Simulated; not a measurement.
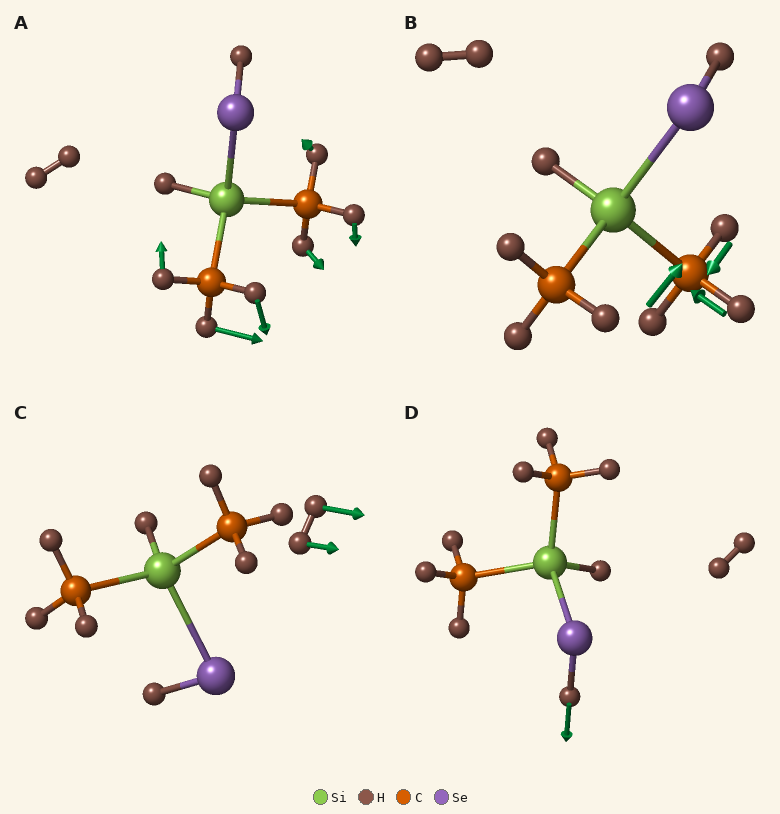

4 normal modes of one molecule or complex, as arrows. Harmonic vibrations computed with RKS PBE0-D4/def2-TZVP at a stationary point of the same level.

**Match the panels to the wavenumbers 49 cm⁻¹, 1449 cm⁻¹, 2443 cm⁻¹, 3047 cm⁻¹.**

A: 1449 cm⁻¹, H–C–H bending
B: 3047 cm⁻¹, in-phase stretching of 3 C–H bonds
C: 49 cm⁻¹
D: 2443 cm⁻¹, Se–H stretching

Run time: the PBE0-D4/def2-TZVP vibrational analysis behind this (14 atoms in its input) took 74 s of wall time on 8 threads of Intel Xeon 6975P-C. The host was shared, so the time is rough. The program was a development build.
